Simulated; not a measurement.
# Quasiparticle gap of GaN (honeycomb monolayer)

Wanted: the fundamental gap of GaN (honeycomb monolayer) with a many-body correction, and what it costs.

Main program and level: unnamed code; PBE, then G0W0 on it, plane waves, PAW.

**1. The structure**

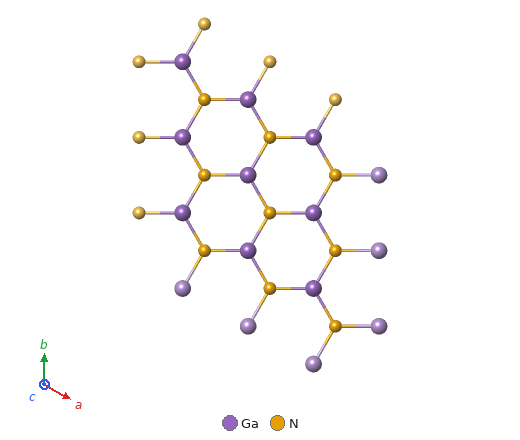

The cell as given, from above (gallium purple, nitrogen orange). 3×3×1 cells are drawn. Some periodic images of atoms are drawn too.

The cell holds 2 atoms: 1 Ga and 1 N. Cell: a = 3.212 Å, b = 3.212 Å, c = 23.200 Å, α = 90.0°, β = 90.0°, γ = 120.0°. Vacuum lies along c.

The structure was relaxed with PBE. The runs that relaxed it are not among those shown. The Coulomb interaction is cut off across the vacuum.

**2. The PBE band structure**

The cheap functional maps the bands first; the places of the edges decide which points the dearer methods must see.

This step: DFT, PBE, plane waves, PAW; PAW set soft_1.

Input file input.yaml:

```yaml
crystal:
  lattice:
    - [3.2121602344, 0.0, 0.0]
    - [-1.6060801172, 2.781812364, 0.0]
    - [0.0, 0.0, 23.2]
  atoms:
    - { symbol: Ga, position: [0.3333333333, 0.6666666667, 0.4999998985] }
    - { symbol: "N", position: [0.6666666667, 0.3333333333, 0.5000001015] }
  periodic: [true, true, false]
kpoints:
  mp_grid: { grid: [9, 9, 1] }
  band_path:
    path:
      - [0, 0, 0]
      - [0.5, 0, 0]
      - [0.3333333333333, 0.3333333333333, 0]
      - [0, 0, 0]
    npoints: 10
hamiltonian:
  xc: pbe
  pseudopotentials: { kind: paw, paw: { folder: soft_1 } }
scf:
  occupations: { method: fermi_dirac, width: 0.02 }
  n_extra_bands: 4
output:
  eigenvalues: true
  write_density: true
  write_potential: true
  elf: true
  volumetric_format: npy
```

Command:

```console
dft run input.yaml --threads 3 --pin off --max-ram 92160MiB --backend cuda --events-out ev --progress --plain --runs-dir out --devices 1 --max-vram 13GiB
```

Numbers of over 12 decimals in the logs are rounded to 6 here.

What it wrote:

```text
Warning: the atoms were moved onto the symmetric positions of the space group found under crystal.symmetry.tolerance 1.0e-5 (fractional; no operation is sought that the atoms, as they stand in a round, miss by more than twice it, and no atom is moved by as much as it), and the run uses the moved positions. Before a round's move an operation carried an atom to 4.71e-6 Å from where it should land, the largest such dist [...]
scf.n_extra_bands = 4 over 9 filled bands (N_el = 18.0): the run solves 13 bands
GPUs: using 1 of 1 available (devices: 1).
Engine: dft, x86_64-unknown-linux-gnu
Pseudopotentials: kind: paw
Pseudopotential: Ga, paw, valence charge 13, recommended cutoff 420 eV (normal), soft_1/Ga.paw
Pseudopotential: N, paw, valence charge 5, recommended cutoff 420 eV (normal), soft_1/N.paw
Functional definition: PBE
  parameter kappa = 0.804
  parameter beta = 0.066725
  exchange = pbe_x(kappa = kappa, mu = beta*pi^2/3)
  correlation = pbe_c(beta = beta)
device memory: the entry about to start is reckoned to put 1.2 GiB on a device that reports 59.4 GiB free (of which the cap on the GPU budget leaves the run 13.0 GiB)
GPU FFT provider: cuFFT
GPU libraries: cuBLAS 13.8.2, cuFFT 12.4.0, cuSOLVER 12.3.4
Crystal: 2 atoms, lattice volume = 207.307 Å³
Basis set: ecut = 420 eV, 4085 PW (Γ)
Bands: 13, of which v1, the nominal top of the filled ones, is band 9 counted from 1 (8 counted from 0)
Symmetry: 12 space group operations
Space group: P-6m2 (ITA 187), of the structure as read, at distance tolerance 5.9e-5 Å
k-points: 12 of 81 (time reversal used)
Non-local potential: Ga, projectors of the file, l = 0: 2, l = 1: 2, l = 2: 3, l = 3: 1
Non-local potential: N, projectors of the file, l = 0: 2, l = 1: 2, l = 2: 1
PAW form: soft (Blöchl's): semilocal exchange-correlation on the pseudo side does not see the compensation charge
PAW one-centre angular grid: Ga, 590 points (default); XC on 64 Gauss nodes
PAW one-centre angular grid: N, 110 points (default); XC on 64 Gauss nodes
Initial density: superposition of atomic densities (neutral atoms: chi_scale 0, normalization atom)
Initial wavefunctions: pseudopotential atomic-orbital guess
GPU buffer pool allocated for 92160 grid points (all kernels)
GPU transforms: local potential and band sums: pruned to the plane-wave sphere, on 24×24×160
Functional: x = pbe(κ = 0.804, μ = 0.219515), c = pbe(β = 0.066725)
SCF iter   1: F=—  HF=-4170.024835 eV  |F-HF|=—  |Δ(HF+E_count)|=         —  Δρ=6.16e-2  dr2=1.02e1  ethr=3.10e-3  ⟨swp⟩=8.2  Hψ=1279  notcnv=0
preconditioner: auto → none  [insulator: Δε(μ)=4.308 eV  Ē_g=16.933 eV  σ=0.020 eV  W_gap=1.00  n_scr=12 (ndim 8)  ℏωp=10.9 eV  f_vac=0.785  D(μ)=0.00/eV (n_scr^D=0)  ε∞_Penn≈1.4]
SCF iter   2: F=—  HF=-4168.245075 eV  |F-HF|=—  |Δ(HF+E_count)|=    1.78e0  Δρ=4.73e-2  dr2=4.06e0  ethr=3.10e-3  ⟨swp⟩=4.1  Hψ=527  notcnv=0
SCF iter   3: F=—  HF=-4167.226079 eV  |F-HF|=—  |Δ(HF+E_count)|=    1.02e0  Δρ=9.77e-3  dr2=1.16e-1  ethr=3.10e-3  ⟨swp⟩=3.1  Hψ=455  notcnv=0
SCF iter   4: F=—  HF=-4167.227882 eV  |F-HF|=—  |Δ(HF+E_count)|=   1.80e-3  Δρ=3.92e-3  dr2=2.66e-2  ethr=6.46e-4  ⟨swp⟩=3.8  Hψ=465  notcnv=0
SCF iter   5: F=—  HF=-4167.213294 eV  |F-HF|=—  |Δ(HF+E_count)|=   1.46e-2  Δρ=1.34e-3  dr2=4.73e-3  ethr=1.48e-4  ⟨swp⟩=3.0  Hψ=354  notcnv=0
SCF iter   6: F=—  HF=-4167.212013 eV  |F-HF|=—  |Δ(HF+E_count)|=   1.28e-3  Δρ=6.99e-4  dr2=1.07e-3  ethr=2.63e-5  ⟨swp⟩=3.2  Hψ=274  notcnv=0
SCF iter   7: F=—  HF=-4167.211679 eV  |F-HF|=—  |Δ(HF+E_count)|=   3.34e-4  Δρ=4.34e-5  dr2=4.57e-6  ethr=5.92e-6  ⟨swp⟩=3.2  Hψ=299  notcnv=0
SCF iter   8: F=—  HF=-4167.211753 eV  |F-HF|=—  |Δ(HF+E_count)|=   7.42e-5  Δρ=1.43e-5  dr2=3.17e-7  ethr=2.54e-8  ⟨swp⟩=3.1  Hψ=330  notcnv=0
SCF iter   9: F=—  HF=-4167.211753 eV  |F-HF|=—  |Δ(HF+E_count)|=   4.23e-9  Δρ=1.12e-5  dr2=2.46e-7  ethr=5.56e-10  ⟨swp⟩=7.0  Hψ=911  notcnv=0
SCF iter  10: F=-4167.211753 eV  HF=-4167.211753 eV  |F-HF|=6.60e-8  |Δ(HF+E_count)|=   9.74e-8  Δρ=5.27e-6  dr2=5.30e-8  ethr=5.56e-10  ⟨swp⟩=1.1  Hψ=471  notcnv=0
SCF 1 converged in 10 iterations: F = -4167.211753 eV  dr2 = 5.30e-8
  greatest PAW one-centre occupation: 0.996 electrons in one spin orbital (limit 2), on the Ga atom at site 0 (counted from 0), in its partial waves of l = 2
device memory: the entry about to start is reckoned to put 1.1 GiB on a device that reports 57.1 GiB free (of which the cap on the GPU budget leaves the run 13.0 GiB)
NSCF: frozen V_eff on 31 k-points, pencils in batches of 32, up to order 60
WARN: The output density's exchange-correlation potential varies sharply where the density is thin. Do not read a vacuum level from v_tot or v_xc, or from such a field of the output density. On a cell that repeats whose density bears no net charge and no dipole along the vacuum's axis use v_es (v_loc + v_h of the components); under efield.dipole_correction with no amplitude use v_es + v_field, which holds any externa [...]
SCF converged after 10 iterations
Free energy (F): -4167.211753 eV
Harris-Foulkes:  -4167.211753 eV  (|F-HF|=6.60e-8)
Internal energy: -4167.211753 eV  (E = F + TS)
E sigma→0 (E₀):  -4167.211753 eV
Fermi energy:    -4.209018 eV
--- Per-component energies (eV) ---
  E_band       = -269.324916
  E_kinetic    = 238.256525
  E_local      = -18785.979524  (includes V_loc(G=0)·N_el)
  E_nonlocal   = -55.988831
  E_hartree    = 9447.843911
  E_xc         = -121.207257
  E_vxc        = -129.227244  (∫ρ·V_xc dr)
  E_paw        = -2122.309526  (= ΣΔE_a)
  E_vpaw       = -432.075409  (= ΣTr[D̂ρ^β])
  E_aug_tail   = 0.000676  (compensation charges beyond the density's cutoff)
  E_ewald      = 7232.172273
  E_smearing   = -0.000000  (= −TS)
  E_closure    = 0.000000  (closes the sum)
  Σ components = -4167.211753   (vs F -4167.211753, Δ=0.00e0)
--- Band table (eV; the first three rows and the last of 12) ---
  k-point 0: bands = [... 5 lower, -17.7569, -7.8613, -5.5922, -5.5922, -3.1383, -0.5240 (-0.5277°), -0.1406, 0.6263]
  k-point 1: bands = [... 5 lower, -17.6896, -7.6681, -6.5984, -5.8362, -2.4210, -0.3594 (-0.3619°), 0.1634, 0.8193]
  k-point 2: bands = [... 5 lower, -17.4703, -8.3580, -7.1259, -6.4015, -1.3743, -0.0070 (-0.0074°), 0.9338, 1.3601]
  k-point 11: bands = [... 5 lower, -16.2240, -10.8420, -9.5338, -5.2937, -0.2255, 2.0874, 3.5797, 4.0465]
  ° read free of the cell's end (the report's vacuum.weakly_bound_levels)
```

Elapsed: 8.6 s, on 1 × NVIDIA H100 80GB HBM3 (shared by 6 runs) with 3 threads of AMD EPYC 7R13 (Zen 3), shared host; peak memory 0.93 GiB.

Reading the cycles: dr2 is the Hartree energy of the density residual (eV), the measure of convergence; HF is the Harris–Foulkes estimate of the energy, which meets the free energy F at convergence.

This step gave:

```yaml
filled_bands: 9
gap: 2.155 eV
valence_top_at: K
conduction_bottom_at: Γ
least_direct_gap: 2.454 eV
cell_height: 23.2 Å
thickness_between_outer_atoms: 1.78e-15 Å
ionisation_potential_top_face: 5.294 eV
electron_affinity_top_face: 3.138 eV
```

The gap is indirect, with the least direct gap 0.30 eV higher.

Electronic bands along the path, in eV, zero at the top of the highest nominally filled band:

```
point  band 6  band 7  band 8  band 9  band 10  band 11  band 12  band 13
    Γ  -12.46   -2.57   -0.30   -0.30     2.16     4.77     5.15     5.92
    M  -11.29   -6.07   -2.08   -0.34     4.77     5.23     8.25     9.23
    K  -10.93   -5.55   -4.24    0.00     5.07     7.38     8.87     9.34
    Γ  -12.46   -2.57   -0.30   -0.30     2.16     4.77     5.15     5.92
```

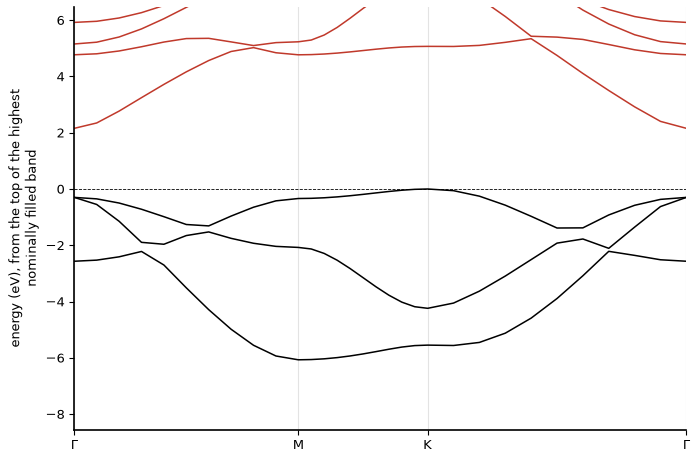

Electronic bands along the path; lines of filled and empty bands in two colours.

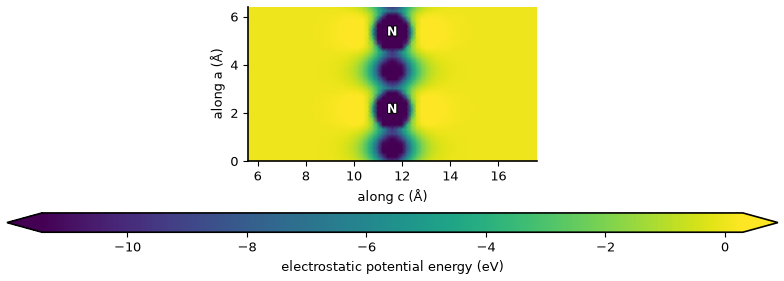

Electrostatic potential energy in the ca plane at fractional y = 0.333, with atoms of N within 0.2 Å of it. With pseudopotentials it is smooth inside the atoms' cores, unlike the true potential. The far vacuum is left out of the map.

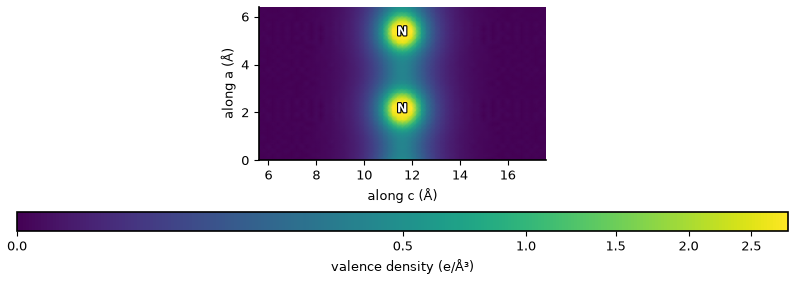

Valence density in the ca plane at fractional y = 0.333, with atoms of N within 0.2 Å of it. It is the smooth field of the valence electrons, not physical close to the nuclei. The colour scale is stretched toward low values. The far vacuum is left out of the map.

**3. The quasiparticle correction**

G0W0 replaces the xc potential by the self-energy, built once from these orbitals. Only a window of levels is corrected, while the sums run over the empty bands that the input names. This step takes PAW set soft_1 files.

This step: G0W0 on PBE, plane waves, PAW; PAW set soft_1.

input.yaml, the sections that differ from step 2:

```yaml
kpoints:
  mp_grid: { grid: [9, 9, 1] }
scf:
  occupations: { method: fixed }
  convergence: { dr2_threshold: 1.0e-10 }
gw:
  n_empty_bands: 543
  ecut_chi: 110.0
  qp_bands: [v2, c2]
  qp_kpoints: band_edges
  screening: { model: contour_deformation }
# crystal, hamiltonian: as in step 2
# output: removed
```

What it wrote:

```text
[...]
GPUs: using 1 of 1 available (devices: 1).
[...]
GPU FFT provider: cuFFT
GPU libraries: cuBLAS 13.8.2, cuFFT 12.4.0, cuSOLVER 12.3.4
Crystal: 2 atoms, lattice volume = 207.307 Å³
Basis set: ecut = 420 eV, 4085 PW (Γ)
Bands: 13, of which v1, the nominal top of the filled ones, is band 9 counted from 1 (8 counted from 0)
Symmetry: 12 space group operations
[...]
k-points: 12 of 81 (time reversal used)
[...]
GPU buffer pool allocated for 92160 grid points (all kernels)
[...]
SCF iter   1: F=—  HF=-4170.025186 eV  |F-HF|=—  |Δ(HF+E_count)|=         —  Δρ=6.16e-2  dr2=1.02e1  ethr=3.10e-3  ⟨swp⟩=6.2  Hψ=929  notcnv=0  defer=22
[...]
SCF iter  12: F=-4167.211753 eV  HF=-4167.211753 eV  |F-HF|=1.82e-12  |Δ(HF+E_count)|=  7.19e-11  Δρ=3.02e-8  dr2=1.50e-12  ethr=1.00e-12  ⟨swp⟩=9.3  Hψ=908  notcnv=0
SCF 1 converged in 12 iterations: F = -4167.211753 eV  dr2 = 1.50e-12
[...]
NSCF: frozen V_eff on 12 k-points, pencils in batches of 32, up to order 52
the band table was solved once the SCF had ended and its energy, with any forces and stress, was formed, with the checks that follow a solve (1321 applications of the Hamiltonian). They found nothing against the state; the energy, forces and stress were not computed again (output.eigenvalues in the input reference)
[...]
NSCF: frozen V_eff on 12 k-points
G₀W₀ screening: q 1/12
[... further progress lines ...]
[...]
SCF converged after 12 iterations
Free energy (F): -4167.211753 eV
[...]
Internal energy: -4167.211753 eV  (E = F + TS)
E sigma→0 (E₀):  -4167.211753 eV
Fermi energy:    -5.293962 eV
[...]
--- Band table (eV; the first three rows and the last of 12) ---
  k-point 0: bands = [... 5 lower, -17.7568, -7.8615, -5.5925, -5.5925, -3.1385, -0.5241 (-0.5277°), -0.1406, 0.6262]
  k-point 1: bands = [... 5 lower, -17.6895, -7.6683, -6.5987, -5.8366, -2.4212, -0.3595 (-0.3620°), 0.1634, 0.8193]
  k-point 2: bands = [... 5 lower, -17.4703, -8.3582, -7.1261, -6.4018, -1.3745, -0.0071 (-0.0075°), 0.9337, 1.3601]
  k-point 11: bands = [... 5 lower, -16.2241, -10.8422, -9.5341, -5.2940, -0.2256, 2.0871, 3.5795, 4.0463]
  ° read free of the cell's end (the report's vacuum.weakly_bound_levels)
--- G₀W₀: contour deformation, 6 samples at zero and on the imaginary axis and 3 off it, 81 q-points, 543 empty bands' worth ---
  eigenvalues of the whole cell's RPA ε∞ on this k-mesh (on a slab, of 1 + 4πα/V) = 1.1015, 1.7341, 1.7341; static W/v taken at q = 0 is 0.749689
  gw.qp_kpoints: band_edges: 8 of 12 stored k-points solved, in 1 pass; an edge of the gap read off the rows below is read off those points alone
    valence top: of the k-points left out ik 7 came nearest to being solved in a further pass, in band 9 (counted from 1, as in the quasiparticle table): it holds the edge there only if its correction is more favourable than any solved in that band by at least 0.624 eV; those differ by 0.173 eV
    conduction bottom: of the k-points left out ik 5 came nearest to being solved in a further pass, in band 10 (counted from 1, as in the quasiparticle table): it holds the edge there only if its correction is more favourable than any solved in that band by at least 1.391 eV; those differ by 0.227 eV
    ik  band        ε_KS         Σx   Σc(E_QP)       V_xc       Z   E_QP_lin       E_QP  E_QP is
     0     8     -5.5925   -24.3640     2.6425   -20.6202  0.7576    -6.7217    -6.6938  root
     0     9     -5.5925   -24.3640     2.6425   -20.6202  0.7576    -6.7217    -6.6938  root
     0    10     -3.1385    -8.7379    -2.7905   -12.5235  0.8112    -2.1253    -2.1433  root
     0    11     -0.5241    -2.2006    -1.4088    -4.1300  0.8762     0.0006    -0.0036  root
     1     8     -6.5987   -23.3544     2.6591   -19.5519  0.7509    -7.7798    -7.7421  root
     1     9     -5.8366   -24.0339     2.6954   -20.2184  0.7556    -6.9867    -6.9567  root
     1    10     -2.4212    -8.7685    -2.6454   -12.3849  0.8064    -1.4315    -1.4503  root
     1    11     -0.3595    -2.5770    -1.5535    -4.7098  0.8664     0.2252     0.2197  root
     3     8     -6.9771   -22.5576     2.9467   -18.4422  0.7449    -8.1846    -8.1458  root
     3     9     -6.3713   -19.1401     2.9757   -14.9196  0.7312    -7.6694    -7.6161  root
     3    10     -0.5032    -7.8110    -3.2954   -12.1759  0.7975     0.5956     0.5663  root
     3    11     -0.0119    -5.8412    -2.9979    -9.7713  0.7969     0.9420     0.9203  root
     4     8     -7.3243   -22.0889     3.0175   -17.8981  0.7416    -8.5377    -8.4975  root
     4     9     -5.7346   -20.2311     2.9128   -16.1528  0.7349    -6.9403    -6.9001  root
     4    10     -0.4363    -5.4683    -3.2233    -9.5461  0.8033     0.4353     0.4183  root
     4    11     -0.0999    -9.0070    -3.6634   -13.8342  0.7928     1.0984     1.0638  root
     6     8     -7.1246   -22.3868     2.9475   -18.2530  0.7431    -8.3541    -8.3109  root
     6     9     -6.6444   -18.7846     3.0286   -14.4860  0.7286    -7.9737    -7.9145  root
     6    10     -0.5637    -7.0446    -3.0111   -11.0527  0.8001     0.4595     0.4333  root
     6    11      0.0929    -5.4354    -2.7565    -9.1062  0.8032     1.0276     1.0071  root
     8     8     -7.9184   -21.5267     3.1211   -17.2060  0.7342    -9.1655    -9.1179  root
     8     9     -5.5623   -20.5720     2.9061   -16.5265  0.7353    -6.7393    -6.7017  root
     8    10     -0.4514    -5.2812    -3.2970    -9.4211  0.8042     0.4079     0.3914  root
     8    11      0.5511    -9.3535    -3.8432   -14.4129  0.7798     1.8123     1.7672  root
    10     8     -8.8825   -20.7301     3.3836   -16.1262  0.7173   -10.1688   -10.1028  root
    10     9     -5.4784   -20.6770     2.8873   -16.6613  0.7358    -6.6431    -6.6068  root
    10    10     -0.2565    -5.4171    -3.4123    -9.7086  0.7985     0.6417     0.6226  root
    10    11      1.5166    -8.8679    -4.0943   -14.1853  0.7534     2.8049     2.7398  root
    11     8     -9.5341   -20.0918     3.6091   -15.2597  0.7036   -10.8335   -10.7572  root
    11     9     -5.2940   -21.0769     2.8851   -17.0944  0.7359    -6.4244    -6.3913  root
    11    10     -0.2256    -5.2395    -3.5395    -9.6559  0.7979     0.6709     0.6512  root
    11    11      2.0871    -9.4951    -4.5185   -15.3101  0.7318     3.4640     3.3836  root
```

Elapsed: 31 s, on 1 × NVIDIA H100 80GB HBM3 (shared by 6 runs) with 3 threads; peak memory 2.3 GiB; 52 s of CPU time.

Numbers from this step:

| Property | Result |
| --- | --- |
| bands summed | 552 |
| plane waves in the screening matrix | 549 |
| q-points in the mesh | 81 |
| G0W0 gap on the mesh | 4.248 eV |
| k of the valence top | 0.3333, 0.3333, 0 |
| k of the conduction bottom | 0, 0, 0 |
| starting gap on the mesh | 2.156 eV |
| Z at the valence top | 0.7359 |
| Z at the conduction bottom | 0.8112 |
| least direct G0W0 gap on the computed points | 4.551 eV |

The gap on the mesh goes from 2.16 eV to 4.25 eV, a correction of +2.09 eV. Between the two edge states, bare exchange in place of the xc potential would open the gap by 7.77 eV, and correlation takes back 5.68 eV.

(Part 1 of 2 ends here.)

[Paths, hosts, dates, memory and timing lines, banners, echoed tables and standing remarks are left out of the program output.]

[Logs are printed without paths, hosts, clocks, repeated set-up lines and the standing remarks that a program may print on its own settings, such as how far it seeks lower states.]

[Runs of the session that timed out or met a known fault of the program may be left out.]

[Cells called generated may have been cut or substituted from an entry of the Crystallography Open Database or the Materials Project.]

[Hosts, paths, dates, database ids (printed as entryN), source tags and the programs' standing remarks are cut or masked in the printed files.]
